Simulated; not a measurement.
# Zr2COS MXene monolayer: dipole of the cell against applied field, fitted and tested on a withheld row

System: Zr2COS MXene monolayer, 1 S, 2 Zr, 1 C and 1 O in the cell. Cell as run: a = 3.361, b = 3.361, c = 23.224 Å, angles 90.0, 90.0, 120.0°, 5 atoms. From the study “Zr2COS MXene monolayer in a perpendicular field”.

Method: plane-wave DFT, PBE-D3(BJ), built-in PAW; response to a field along the normal, atoms held. There is no gap over 0.03 eV, with or without the field. The main runs have no spin polarisation; a magnetic state could lie lower and would change these results. The field series itself is without spin-orbit coupling.

Computed values, one withheld:

| applied field (V/Å) | dipole of the cell (e·Å) |
| --- | --- |
| -0.3 | -0.0305 |
| -0.1 | ? |
| 0 | 0.0775 |
| 0.1 | 0.1135 |
| 0.5 | 0.2574 |

What dipole of the cell should the row at applied field = -0.1 V/Å hold? Fit a suitable law to the other rows.

**Law.** In a weak field the induced dipole is proportional to the field, so the points should lie on a straight line whose intercept is the permanent dipole. In symbols, p = c0 + c1 F, with dipole of the cell in e·Å.

**Fit.** Least squares on 4 rows: the means are 0.075 for F and 0.104475 for the value; the sums about the means are Sxx = 0.3275 and Sxy = 0.117858. So c1 = Sxy/Sxx = 0.35987 and c0 = 0.104475 − c1 × 0.075 = 0.077485.

| applied field (V/Å) | computed | fit | computed − fit |
| --- | --- | --- | --- |
| -0.3 | -0.0305 | -0.03048 | -0.00002 |
| 0 | 0.0775 | 0.07748 | 0.00002 |
| 0.1 | 0.1135 | 0.11347 | 0.00003 |
| 0.5 | 0.2574 | 0.25742 | -0.00002 |

The slope, 0.36 e Å²/V, is the response of the cell; times 14.40 eV Å it is a polarisability volume α of 5.18 Å³. Over the cell's area of 9.785 Å², 4πα/A = 6.66 Å, which in a slab model is d (1 − 1/ε).

**Prediction.** At applied field = -0.1 V/Å the law predicts 0.04150 e·Å. The computed value is 0.0415 e·Å, within one unit of its last digit of the prediction. The row lies between fitted rows, so this is an interpolation. The miss is of the size of the rounding of the printed values.

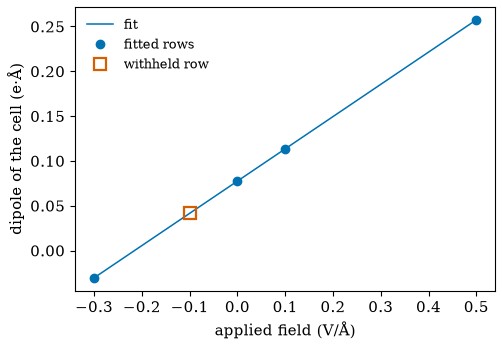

The rows, the fitted law and the withheld row.

Wall times in the study that this comes from, which may hold more runs than are used here (PBE-D3(BJ), Zr2CSO, 5 atoms, k-mesh 18×18×1, cutoff 420 eV), all on 4 threads of Arm Neoverse V2, shared host:

| run | runs | wall time |
| --- | --- | --- |
| SCF, bands and DOS | 2 | 18 to 19 s each |
| SCF and bands | 3 | 9.6 to 10 s each |

[Hosts, paths, dates, database ids (printed as entryN), source tags and the programs' standing remarks are cut or masked in the printed files.]

[Maps of the electrostatic potential energy from the program leave out the sawtooth potential of an applied field or a dipole correction, so their vacuum need not be flat; planar profiles and work functions include it.]
